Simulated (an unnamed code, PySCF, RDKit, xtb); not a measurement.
# Which structure has the formula BSnPH6?, part 2 of 2

Only the formula BSnPH6 is given. Aim: find the structure of lowest free energy at 298.15 K, then its properties.

xtb, the unnamed code and PySCF; isolated molecules. The steps go on from the part before.

## (10) c582 at CCSD(T)/def2-TZVP

File input.yaml:

```yaml
basis:
  gaussian: {orbitals: def2-TZVP}
crystal:
  periodic: [false, false, false]
  atoms:
    - {symbol: B, position_ang: [0.747240, 1.057675, 0.284738]}
    - {symbol: P, position_ang: [-0.794399, 0.763245, -0.902593]}
    - {symbol: Sn, position_ang: [-0.180073, -0.512768, 1.594445]}
    - {symbol: H, position_ang: [1.766557, 0.666011, -0.231274]}
    - {symbol: H, position_ang: [-0.915100, -0.628356, -1.201515]}
    - {symbol: H, position_ang: [0.694696, 2.152748, 0.791417]}
    - {symbol: H, position_ang: [-2.007429, 0.888768, -0.158829]}
    - {symbol: H, position_ang: [-1.699292, -0.246337, 2.392150]}
    - {symbol: H, position_ang: [-0.314502, -2.163447, 1.072353]}
correlation: {method: ccsd_t, frozen_orbitals: {H: 0, P: 5, B: 1, Sn: 4}}
```

Run with:

```sh
$ dft run input.yaml --threads 2 --pin off --max-ram 4350MiB --events-out events.jsonl --progress --plain --runs-dir runs
```

The program printed, shortened:

```text
Warning: RAYON_NUM_THREADS=2 ignored (pool sized by the plan → 2); use --threads N
Functional definition: HF
  name "HF"
[...]
1188 factors; integrals over basis functions are off by at most 9.8e-4 eV
[...]
mean field -15843.21508295 eV, -582.2274153817 hartree, gradient 2.1e-6 eV, S^2 0.000000; 0 other end points of the search recorded, 0 dependent functions left out; unrestricted orbitals would lower it
10 core orbitals not correlated: weight in the atoms' cores, before any rotation towards them, 1.000 or more for the frozen orbitals, at most 0.000 for the correlated occupied ones
reference -15843.21508295 eV, -582.2274153817 hartree; 14, 14 occupied and 130, 130 virtual orbitals, 1188 factors
second order -16.41035748 eV of doubles, -0.00000000 eV of singles
cycle   1  -16.80974749 eV  change   -4.0e-1 eV  update   1.2e-1
[...]
cycle  10  -17.42906257 eV  change    2.3e-5 eV  update   1.4e-5
perturbative correction -0.68891981 eV, -0.0253173361 hartree
Total energy: -15861.33306533 eV, -582.8932389532 hartree
```

Run time: 35 s. Hardware: 2 threads of Arm Neoverse V2, shared host; peak memory 1.2 GiB.

For c582 the log finds that unrestricted Hartree-Fock orbitals lie lower, a sign to watch the closed-shell reference there.

## (11) Free energies and the winner

Energies in kcal/mol from c069a; G adds the thermal terms to the CCSD(T)/def2-TZVP energy.

```csv
label,SMILES,spin,"r2SCAN-D4/def2-SVP, relaxed",HF/def2-TZVP,MP2/def2-TZVP,CCSD(T)/def2-TZVP,G,share at equilibrium,T1
c069a,[H]1[BH2][PH2][SnH]1 ‡,singlet,0.0,0.0,0.0,0.0,0.0,100.0 %,0.016
c420a,[PH2][SnH]1[H][BH2]1 ‡,singlet,17.6,13.7,15.8,14.4,12.0,< 0.1 %,0.015
c582,[BH2-]1[P@H2+][SnH2]1,singlet,16.0,18.4,14.9,14.4,13.0,< 0.1 %,0.017
```

‡ marks the bonded skeleton alone, with all bonds drawn single: no Lewis structure was assigned that passes a check against the bond lengths.

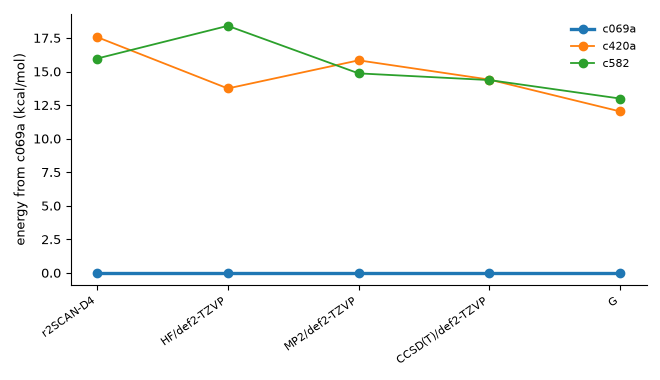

The finalists at each level, measured from c069a.

Lowest found: c069a, `[H]1[BH2][PH2][SnH]1` ‡, a singlet of point group C1. Bond lengths: B1–P2 1.952 Å, P2–Sn3 2.583 Å, B1–H4 1.211 Å, B1–H5 1.212 Å, P2–H6 1.412 Å, P2–H7 1.412 Å, B1–H8 1.316 Å, Sn3–H8 2.025 Å, Sn3–H9 1.779 Å. Some angles: B1–P2–Sn3 74.7°, B1–H8–Sn3 111.9°, B1–P2–H6 114.8°, B1–P2–H7 115.9°, Sn3–P2–H6 122.7°, Sn3–P2–H7 123.2°, P2–B1–H4 112.6°, P2–B1–H5 110.4°, P2–B1–H8 105.1°, P2–Sn3–H8 68.1°.

```xyz
9

B    -0.2642   -1.0420    1.0617
P    -0.8665    0.1173   -0.3884
Sn   -2.0420    1.0094    1.7321
H     0.9270   -0.9558    1.2623
H    -0.7790   -2.1359    0.9693
H    -1.5612   -0.5426   -1.4252
H     0.1440    0.8295   -1.0699
H    -0.8043   -0.5377    2.1506
H    -0.5919    2.0308    1.8636
```

‡ marks the bonded skeleton alone, with all bonds drawn single: no Lewis structure was assigned that passes a check against the bond lengths.

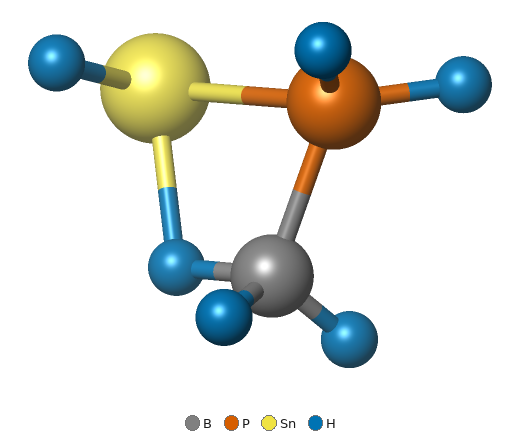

The lowest structure found, seen from a chosen angle (boron grey, phosphorus orange, tin yellow, hydrogen blue).

## (12) Density, orbitals and dipole (PBE0/def2-TZVPD)

File input.yaml:

```yaml
crystal:
  periodic: [false, false, false]
  atoms:
    - symbol: B
      position_ang: [-0.264224, -1.042006, 1.061721]
    - symbol: P
      position_ang: [-0.866527, 0.117344, -0.388449]
    - symbol: Sn
      position_ang: [-2.042015, 1.009405, 1.732071]
    - symbol: H
      position_ang: [0.927002, -0.955775, 1.262331]
    - symbol: H
      position_ang: [-0.778978, -2.135877, 0.969349]
    - symbol: H
      position_ang: [-1.561201, -0.542633, -1.425205]
    - symbol: H
      position_ang: [0.144025, 0.829473, -1.069942]
    - symbol: H
      position_ang: [-0.804276, -0.537689, 2.150576]
    - symbol: H
      position_ang: [-0.591899, 2.030817, 1.863608]
basis:
  gaussian: {orbitals: def2-TZVPD}
magnetization: {spin_polarized: false}
hamiltonian: {xc: {name: PBE0}}
output: {forces: true, orbitals: {seedname: orbitals}}
```

Run with:

```sh
$ dft run input.yaml --threads 2 --pin off --max-ram 4350MiB --events-out events.jsonl --progress --plain --runs-dir runs
```

The program printed, shortened:

```text
Warning: RAYON_NUM_THREADS=2 ignored (pool sized by the plan → 2); use --threads N
Functional definition: PBE0
  name "PBE0"
[...]
1251 factors; their error is unknown
[...]
mean field -15890.17224775 eV, -583.9530593593 hartree, gradient 4.3e-5 eV, S^2 0.000000; 0 other end points of the search recorded, 0 dependent functions left out
[...]
reference -15890.17228770 eV, -583.9530608274 hartree; 24, 24 occupied and 166, 166 virtual orbitals, 1251 factors
Total energy: -15890.17228770 eV, -583.9530608274 hartree
Atom 0 at    -0.264224    -1.042006     1.061721 Å, force     0.055739    -0.080416     0.054010 eV/Å
Atom 1 at    -0.866527     0.117344    -0.388449 Å, force    -0.031990     0.025171     0.034587 eV/Å
Atom 2 at    -2.042015     1.009405     1.732071 Å, force     0.188925    -0.023189    -0.168806 eV/Å
Atom 3 at     0.927002    -0.955775     1.262331 Å, force    -0.265502    -0.036862    -0.059809 eV/Å
Atom 4 at    -0.778978    -2.135877     0.969349 Å, force     0.122890     0.229611     0.007887 eV/Å
Atom 5 at    -1.561201    -0.542633    -1.425205 Å, force     0.113857     0.084490     0.148108 eV/Å
Atom 6 at     0.144025     0.829473    -1.069942 Å, force    -0.145623    -0.114521     0.103959 eV/Å
Atom 7 at    -0.804276    -0.537689     2.150576 Å, force     0.046015    -0.030008    -0.115690 eV/Å
Atom 8 at    -0.591899     2.030817     1.863608 Å, force    -0.084311    -0.054276    -0.004246 eV/Å
Dipole moment:    -0.287066     0.296790    -0.266564 e Å
```

It took 6 s on 2 threads of Arm Neoverse V2, shared host.

## (13) Frequencies after a tight-binding relaxation (GFN2-xTB)

File start.xyz:

```xyz
9
c069a
B     -0.264224    -1.042006     1.061721
P     -0.866527     0.117344    -0.388449
Sn    -2.042015     1.009405     1.732071
H      0.927002    -0.955775     1.262331
H     -0.778978    -2.135877     0.969349
H     -1.561201    -0.542633    -1.425205
H      0.144025     0.829473    -1.069942
H     -0.804276    -0.537689     2.150576
H     -0.591899     2.030817     1.863608
```

Run with:

```sh
$ xtb start.xyz --gfn 2 --ohess tight
```

The program printed, shortened:

```text
* xtb version 6.7.1
[...]
          :  # basis functions                  30          :
[...]
          :  # electrons                        18          :
[...]
          :  Hamiltonian                  GFN2-xTB          :
[...]
          :  net charge                          0          :
          :  unpaired electrons                  0          :
[...]
   *** convergence criteria satisfied after 14 iterations ***
[...]
   *** GEOMETRY OPTIMIZATION CONVERGED AFTER 12 ITERATIONS ***
[...]
   *** convergence criteria satisfied after 3 iterations ***
[...]
         ::                     SUMMARY                     ::
         :::::::::::::::::::::::::::::::::::::::::::::::::::::
         :: total energy              -8.930842092531 Eh    ::
         :: gradient norm              0.000104965542 Eh/a0 ::
         :: HOMO-LUMO gap              3.319782410259 eV    ::
         ::.................................................::
         :: SCC energy                -8.987190036807 Eh    ::
         :: -> isotropic ES            0.030532062403 Eh    ::
         :: -> anisotropic ES          0.006630311559 Eh    ::
         :: -> anisotropic XC          0.002950020300 Eh    ::
         :: -> dispersion             -0.006606275077 Eh    ::
         :: repulsion energy           0.056347944276 Eh    ::
         :: add. restraining           0.000000000000 Eh    ::
         :: total charge               0.000000000000 e     ::
         :::::::::::::::::::::::::::::::::::::::::::::::::::::
[...]
         9        2.0000           -0.3825536             -10.4098 (HOMO)
        10                         -0.2605538              -7.0900 (LUMO)
[...]
molecular dipole:
                 x           y           z       tot (Debye)
 q only:       -0.630       0.418      -0.297
   full:       -1.434       0.412      -0.215       3.832
molecular quadrupole (traceless):
[...]
          | TOTAL ENERGY               -8.930842092531 Eh   |
          | TOTAL ENTHALPY             -8.872548168222 Eh   |
          | TOTAL FREE ENERGY          -8.909899229649 Eh   |
          | GRADIENT NORM               0.000104956524 Eh/α |
[...]
```

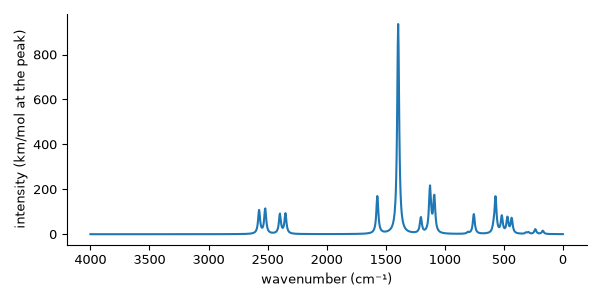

Harmonic infrared spectrum, unscaled, lines broadened by 10 cm⁻¹.

## (14) Electronic excitations (TD-B3LYP/def2-SVPD)

An in-house driver calls PySCF's response routines at TD-B3LYP/def2-SVPD; it has no typed input.

The program printed:

```text
coarse grid: 34456 points
cycle   1  E = -581.5546788730  dE = -2.058e+01  |g| = 2.923e+00  |ddm| = 1.545e+01
cycle   2  E = -521.1549502541  dE =  6.040e+01  |g| = 8.479e+00  |ddm| = 5.718e+01
cycle   3  E = -583.5275905809  dE = -6.237e+01  |g| = 1.248e+00  |ddm| = 5.746e+01
cycle   4  E = -583.9626941715  dE = -4.351e-01  |g| = 5.408e-01  |ddm| = 3.433e+00
cycle   5  E = -584.0359021828  dE = -7.321e-02  |g| = 2.751e-01  |ddm| = 1.630e+00
cycle   6  E = -584.0674195270  dE = -3.152e-02  |g| = 5.552e-02  |ddm| = 5.707e-01
cycle   7  E = -584.0686121090  dE = -1.193e-03  |g| = 1.290e-02  |ddm| = 1.421e-01
cycle   8  E = -584.0686684297  dE = -5.632e-05  |g| = 4.064e-03  |ddm| = 3.325e-02
cycle   9  E = -584.0686747162  dE = -6.287e-06  |g| = 1.009e-03  |ddm| = 9.197e-03
final grid: 69416 points
cycle  10  E = -584.0687085813  dE =  6.440e-08  |g| = 1.161e-03  |ddm| = 6.467e-03
cycle  11  E = -584.0687082685  dE =  3.128e-07  |g| = 1.457e-03  |ddm| = 4.559e-03
cycle  12  E = -584.0687091698  dE = -9.012e-07  |g| = 1.194e-04  |ddm| = 2.545e-03
cycle  13  E = -584.0687091749  dE = -5.150e-09  |g| = 1.944e-05  |ddm| = 2.475e-04
cycle  14  E = -584.0687091751  dE = -1.558e-10  |g| = 1.854e-06  |ddm| = 3.913e-05
converged SCF energy = -584.0687091751

Static polarisability (au): isotropic 93.228, principal 80.739 85.657 113.289

Singlet excitations
state   eV       nm        f      main configurations
  1   4.3290    286.4   0.02184   H->L 0.96
  2   4.7567    260.7   0.01009   H-1->L 0.61, H->L+1 0.35
  3   5.0823    244.0   0.12873   H->L+1 0.54, H-1->L 0.24, H-1->L+1 0.14
  4   5.4566    227.2   0.06343   H-1->L+1 0.77, H-1->L 0.09
  5   5.8107    213.4   0.09016   H->L+2 0.86
  6   6.2250    199.2   0.01326   H-2->L 0.78, H-3->L 0.15
  7   6.2928    197.0   0.05878   H->L+3 0.68, H-1->L+2 0.15
  8   6.3723    194.6   0.04830   H-1->L+2 0.53, H-3->L 0.20, H->L+3 0.14

Triplet excitations (Tamm-Dancoff, eV): 3.5216 4.0419 4.3485
```

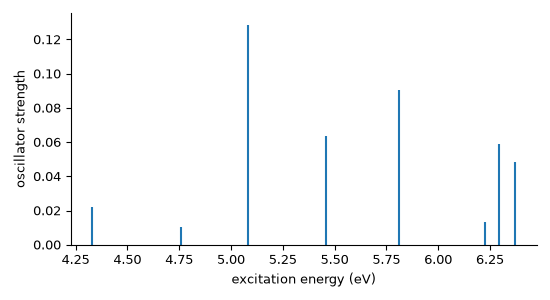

Vertical excitations as sticks.

The roots found:

```csv
excited state,energy (eV),strength
1,4.329,0.0218
2,4.757,0.0101
3,5.082,0.1287
4,5.457,0.0634
5,5.811,0.0902
6,6.225,0.0133
7,6.293,0.0588
8,6.372,0.0483
```

## (15) The cation at the same geometry (PBE0/def2-TZVPD)

File input.yaml:

```yaml
basis:
  gaussian: {orbitals: def2-TZVPD}
crystal:
  periodic: [false, false, false]
  atoms:
    - {symbol: B, position_ang: [-0.264224, -1.042006, 1.061721]}
    - {symbol: P, position_ang: [-0.866527, 0.117344, -0.388449]}
    - {symbol: Sn, position_ang: [-2.042015, 1.009405, 1.732071]}
    - {symbol: H, position_ang: [0.927002, -0.955775, 1.262331]}
    - {symbol: H, position_ang: [-0.778978, -2.135877, 0.969349]}
    - {symbol: H, position_ang: [-1.561201, -0.542633, -1.425205]}
    - {symbol: H, position_ang: [0.144025, 0.829473, -1.069942]}
    - {symbol: H, position_ang: [-0.804276, -0.537689, 2.150576]}
    - {symbol: H, position_ang: [-0.591899, 2.030817, 1.863608]}
total_charge: 1
magnetization: {spin_polarized: true, initial_magnetization: 1}
hamiltonian: {xc: {name: PBE0}}
```

Run with:

```sh
$ dft run input.yaml --threads 2 --pin off --max-ram 4350MiB --events-out events.jsonl --progress --plain --runs-dir runs
```

The program printed:

```text
Warning: RAYON_NUM_THREADS=2 ignored (pool sized by the plan → 2); use --threads N
Functional definition: PBE0
  name "PBE0"
  parameter a = 0.25
  parameter kappa = 0.804
  parameter beta = 0.06672455060314922
  exchange = (1 - a)*pbe_x(kappa = kappa, mu = beta*pi^2/3) + a*exact_x
  correlation = pbe_c(beta = beta)
1251 factors; their error is unknown
mean field evaluation 1: about -15870.6165 eV, gradient 4.0e1 eV
mean field evaluation 2: about -15800.9547 eV, gradient 9.4e1 eV
mean field evaluation 4: about -15880.9218 eV, gradient 6.3e0 eV
mean field evaluation 8: about -15881.1811 eV, gradient 2.8e-1 eV
mean field evaluation 16: about -15881.2795 eV, gradient 7.6e-3 eV
mean field -15881.27949919 eV, -583.6262568774 hartree, gradient 2.4e-5 eV, S^2 0.761277; 2 other end points of the search recorded, 0 dependent functions left out
reference -15881.27953739 eV, -583.6262582812 hartree; 24, 23 occupied and 166, 167 virtual orbitals, 1251 factors
Total energy: -15881.27953739 eV, -583.6262582812 hartree
```

Run time: 11 s. Hardware: 2 threads of Arm Neoverse V2, shared host; peak memory 0.56 GiB.

Difference from the parent: 8.89 eV.

## (16) The anion at the same geometry (PBE0/def2-TZVPD)

File input.yaml:

```yaml
crystal:
  periodic: [false, false, false]
  atoms:
    - symbol: B
      position_ang: [-0.264224, -1.042006, 1.061721]
    - symbol: P
      position_ang: [-0.866527, 0.117344, -0.388449]
    - symbol: Sn
      position_ang: [-2.042015, 1.009405, 1.732071]
    - symbol: H
      position_ang: [0.927002, -0.955775, 1.262331]
    - symbol: H
      position_ang: [-0.778978, -2.135877, 0.969349]
    - symbol: H
      position_ang: [-1.561201, -0.542633, -1.425205]
    - symbol: H
      position_ang: [0.144025, 0.829473, -1.069942]
    - symbol: H
      position_ang: [-0.804276, -0.537689, 2.150576]
    - symbol: H
      position_ang: [-0.591899, 2.030817, 1.863608]
basis:
  gaussian: {orbitals: def2-TZVPD}
total_charge: -1
magnetization: {spin_polarized: true, initial_magnetization: 1}
hamiltonian: {xc: pbe0}
scf: {lower_state_search: "off"}
```

Run with:

```sh
$ dft run input.yaml --threads 2 --pin off --max-ram 4350MiB --events-out events.jsonl --progress --plain --runs-dir runs
```

The program printed, shortened:

```text
Warning: RAYON_NUM_THREADS=2 ignored (pool sized by the plan → 2); use --threads N
Functional definition: PBE0
  name "PBE0"
[...]
1251 factors; their error is unknown
[...]
mean field -15890.24739634 eV, -583.9558210191 hartree, gradient 4.9e-6 eV, S^2 0.754101; 0 other end points of the search recorded, 0 dependent functions left out
reference -15890.24744306 eV, -583.9558227359 hartree; 25, 24 occupied and 165, 166 virtual orbitals, 1251 factors
Total energy: -15890.24744306 eV, -583.9558227359 hartree
Checks for a lower state left out: stability, starts, cluster_reference, orbital_swaps, neighbouring_geometries, increment
```

Run time: 7.2 s. Hardware: 2 threads of Arm Neoverse V2, shared host; peak memory 0.51 GiB.

Parent less the species with the added electron: 0.08 eV.

## (17) The triplet at the same geometry (PBE0/def2-TZVPD)

File input.yaml:

```yaml
crystal:
  periodic: [false, false, false]
  atoms:
    - {symbol: B, position_ang: [-0.264224, -1.042006, 1.061721]}
    - {symbol: P, position_ang: [-0.866527, 0.117344, -0.388449]}
    - {symbol: Sn, position_ang: [-2.042015, 1.009405, 1.732071]}
    - {symbol: H, position_ang: [0.927002, -0.955775, 1.262331]}
    - {symbol: H, position_ang: [-0.778978, -2.135877, 0.969349]}
    - {symbol: H, position_ang: [-1.561201, -0.542633, -1.425205]}
    - {symbol: H, position_ang: [0.144025, 0.829473, -1.069942]}
    - {symbol: H, position_ang: [-0.804276, -0.537689, 2.150576]}
    - {symbol: H, position_ang: [-0.591899, 2.030817, 1.863608]}
basis:
  gaussian:
    orbitals: def2-TZVPD
magnetization:
  spin_polarized: true
  initial_magnetization: 2
hamiltonian:
  xc: pbe0
```

Run with:

```sh
$ dft run input.yaml --threads 2 --pin off --max-ram 4350MiB --events-out events.jsonl --progress --plain --runs-dir runs
```

The program printed:

```text
Warning: RAYON_NUM_THREADS=2 ignored (pool sized by the plan → 2); use --threads N
Functional definition: PBE0
  name "PBE0"
  parameter a = 0.25
  parameter kappa = 0.804
  parameter beta = 0.06672455060314922
  exchange = (1 - a)*pbe_x(kappa = kappa, mu = beta*pi^2/3) + a*exact_x
  correlation = pbe_c(beta = beta)
1251 factors; their error is unknown
mean field evaluation 1: about -15880.9496 eV, gradient 2.9e1 eV
mean field evaluation 2: about -15860.4661 eV, gradient 5.4e1 eV
mean field evaluation 4: about -15886.5219 eV, gradient 3.5e0 eV
mean field evaluation 8: about -15886.6019 eV, gradient 2.1e-1 eV
mean field evaluation 16: about -15886.6991 eV, gradient 8.8e-3 eV
mean field evaluation 32: about -15886.6054 eV, gradient 8.4e-1 eV
mean field -15886.69912201 eV, -583.8254243425 hartree, gradient 2.3e-5 eV, S^2 2.007019; 4 other end points of the search recorded, 0 dependent functions left out
reference -15886.69916961 eV, -583.8254260917 hartree; 25, 23 occupied and 165, 167 virtual orbitals, 1251 factors
Total energy: -15886.69916961 eV, -583.8254260917 hartree
```

Wall time 14 s (2 threads of Arm Neoverse V2, shared host); peak memory 0.57 GiB.

It lies 3.47 eV above the singlet.

## (18) Stability of the closed-shell solution (PBE0/def2-SVP)

start.xyz, as its differences from that of step 13:

```diff
@@ -1,3 +1,3 @@
 9
-c069a
+
 B     -0.264224    -1.042006     1.061721
```

File calc.py:

```python
from pyscf import gto, dft

molecule = gto.Mole()
molecule.atom = 'start.xyz'
molecule.basis = 'def2-svp'
molecule.spin = 0
molecule.ecp = {'Sn': 'def2-svp'}
molecule.charge = 0
molecule.verbose = 3
molecule.max_memory = 3100
molecule.build()

mf = dft.RKS(molecule, xc='pbe0')
mf = mf.density_fit(auxbasis='def2-universal-jkfit')
mf.grids.level = 3
mf.max_cycle = 100
mf.kernel()
if not mf.converged:
    mf = mf.newton().run(mf.mo_coeff, mf.mo_occ)

energy = mf.e_tot
print(f'total energy: {energy:.8f} hartree')
mo_i, mo_e, stable_i, stable_e = mf.stability(internal=True, external=True, return_status=True)
print('stable: internal', stable_i, 'external', stable_e)
```

Run with:

```sh
$ OMP_NUM_THREADS=2 python calc.py
```

The program printed:

```text
converged SCF energy = -583.798900669769
total energy: -583.79890067 hartree
<class 'pyscf.df.df_jk.DFRKS'> wavefunction is stable in the internal stability analysis
<class 'pyscf.df.df_jk.DFRKS'> wavefunction is stable in the real -> complex stability analysis
<class 'pyscf.df.df_jk.DFRKS'> wavefunction is stable in the RHF/RKS -> UHF/UKS stability analysis
stable: internal True external True
```

## (19) Outcome

This closing draws on all 2 parts.

| quantity | value |
| --- | --- |
| lowest structure found | [H]1[BH2][PH2][SnH]1 ‡, singlet, C1 |
| next finalist | [PH2][SnH]1[H][BH2]1 ‡, singlet, 12.0 kcal/mol higher in G |
| share at equilibrium, among the finalists | 100.0 % |
| funnel | 32 starts, 21 minima at GFN2-xTB, 11 screening runs, 3 relaxed, 3 ranked |
| harmonic wavenumbers, lowest and highest (r2SCAN-D4/def2-SVP) | 210 and 2620 cm⁻¹ |
| rotational constants, same geometry | 0.3326, 0.07559, 0.06532 cm⁻¹ |
| dipole moment (PBE0/def2-TZVPD) | 2.36 D |
| HOMO energy (PBE0/def2-TZVPD) | -7.01 eV |
| LUMO energy (PBE0/def2-TZVPD) | -1.56 eV |
| HOMO–LUMO gap (PBE0/def2-TZVPD) | 5.45 eV |
| lowest excitation (TD-B3LYP/def2-SVPD) | 4.33 eV (f = 0.022) |
| strongest of the states computed, same level | 5.08 eV (f = 0.129) |
| lowest triplet excitation, same level, Tamm-Dancoff | 3.52 eV |
| vertical ionisation energy | 8.89 eV |
| vertical electron affinity | 0.08 eV |
| vertical triplet less singlet | +3.47 eV |

What this shows: The search ends on `[H]1[BH2][PH2][SnH]1` ‡. Among the finalists first place is clear (12.0 kcal/mol); structures outside the list aren't covered. r2SCAN-D4/def2-SVP, relaxed, HF/def2-TZVP and MP2/def2-TZVP already put its bonding pattern lowest among the structures in one piece. Spin-orbit coupling, which matters for elements this heavy, is left out. Lowest found is not proven lowest: the search is finite, and each finalist counts with one conformer. Patterns outside the rules of the enumeration were met only by chance.

‡ marks the bonded skeleton alone, with all bonds drawn single: no Lewis structure was assigned that passes a check against the bond lengths.
